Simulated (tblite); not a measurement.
C$_{7}$H$_{9}$B: relaxed scan

C$_{7}$H$_{9}$B, SMILES BC1C=CC=CC=C1, computed with GFN2-xTB relaxed scan under a harmonic restraint, gas phase (tblite 0.8.0).

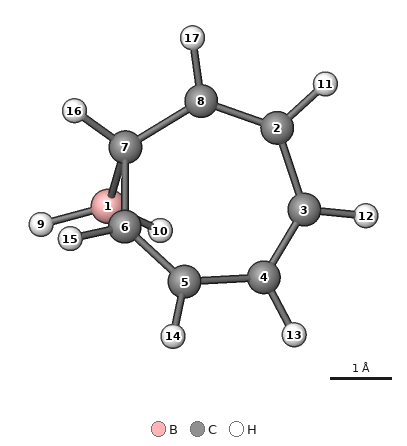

**Figure 1.** The structure as given in the input (ball-and-stick view, seen on its broad side; atoms are numbered from 1 in the order of the input). Bond lengths as drawn: B–C 1.56 Å, B–H 1.17 Å, C–C 1.34 to 1.52 Å and C–H 1.08 to 1.09 Å.

### Summary

| quantity | value |
| --- | --- |
| outcome | converged |
| hardware | 1 CPU thread, shared host |
| wall time | 1.1 s |
| peak memory | 0.19 GiB |

### The input
```
{"job": {"xc": "GFN2-xTB", "basis": "xTB", "coordinate": [["t", [6, 7, 1, 2], 1.0]], "kind": "drive"}, "charge": 0, "multiplicity": 1}
B     -0.455642    -0.013822     1.825468
C     -0.936183     0.708787    -1.407517
C     -0.786949    -0.719919    -1.515010
C      0.151600    -1.475870    -0.917894
C      1.186588    -1.008477    -0.034124
C      1.203380     0.104600     0.723085
C      0.077679     1.114717     0.882372
C     -0.525737     1.505336    -0.414630
H     -0.091680    -0.023597     2.939150
H     -1.222681    -0.809356     1.448118
H     -1.431773     1.172338    -2.252688
H     -1.450728    -1.200509    -2.223260
H      0.198727    -2.528984    -1.164927
H      2.067983    -1.641602    -0.003557
H      2.107869     0.330682     1.273490
H      0.470232     2.002188     1.378514
H     -0.652797     2.574013    -0.546298
```

The first line tells a small driver script what to run in tblite; the rest is the geometry in Å.

Command:
```bash
OMP_NUM_THREADS=1 python <driver script> task.json out
```

### The program's output
```
point  coordinate     E/eV
  0      8.600     -563.91180
  1     23.100     -563.82116
  2     37.600     -563.66517
  3     51.900     -563.43222
  4     66.000     -563.10462
  5     79.900     -562.66122
```

Hardware: one thread of Arm Neoverse V2. The machine was shared with other jobs.
